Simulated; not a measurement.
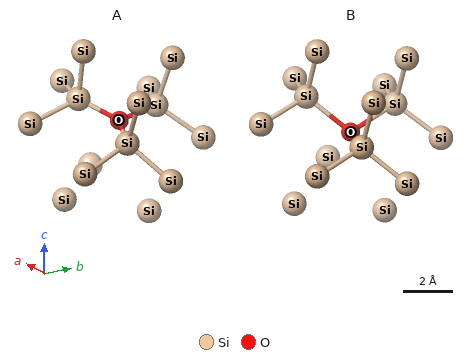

Two geometries of a defect cell of composition Si62O (cell charge −1), drawn at one scale. One is the start of a relaxation, the other its converged end. A ball-and-stick model of the atoms within 4.2 Å of the atom that moves most (axes of the cell of the calculation (origin shifted)), seen from a free direction.

The calculation used DFT, PBEsol, PAW, plane waves. Set-up: plane-wave cutoff 420 eV; k-point mesh 1 × 1 × 1; mesh shifted by (0.25, 0.25, 0.25); collinear spin; atoms relaxed in a fixed cell; force threshold 0.03 eV/Å; at most 80 steps.

**Which geometry has the lower energy?**

Structure A is the relaxed one. The energy falls by 2.604 eV per cell of the calculation in 12 geometry steps. The largest force component goes from 1.5 to 0.022 eV/Å. The O atom moves most: 0.59 Å along [1 1 1]. By element the largest moves are O 0.59 Å, Si 0.49 Å. The lattice vectors keep their values. Among the contacts that change: Si–Si 3.856 → 2.976 Å, O–Si 2.346 → 1.924 Å, O–Si 2.311 → 1.908 Å, Si–Si 2.311 → 2.381 Å. Among the angles between lasting bonds that change: Si–Si–Si 109.6° → 100.7°, Si–Si–Si 107.5° → 100.6°, Si–Si–Si 110.1° → 104.7°. The program noted that the starting moments weren't kept. The run took about 50 s of wall time on a shared GPU.

Limits of the set-up: the cell is charged, on a uniform background, and energies carry no finite-size correction.
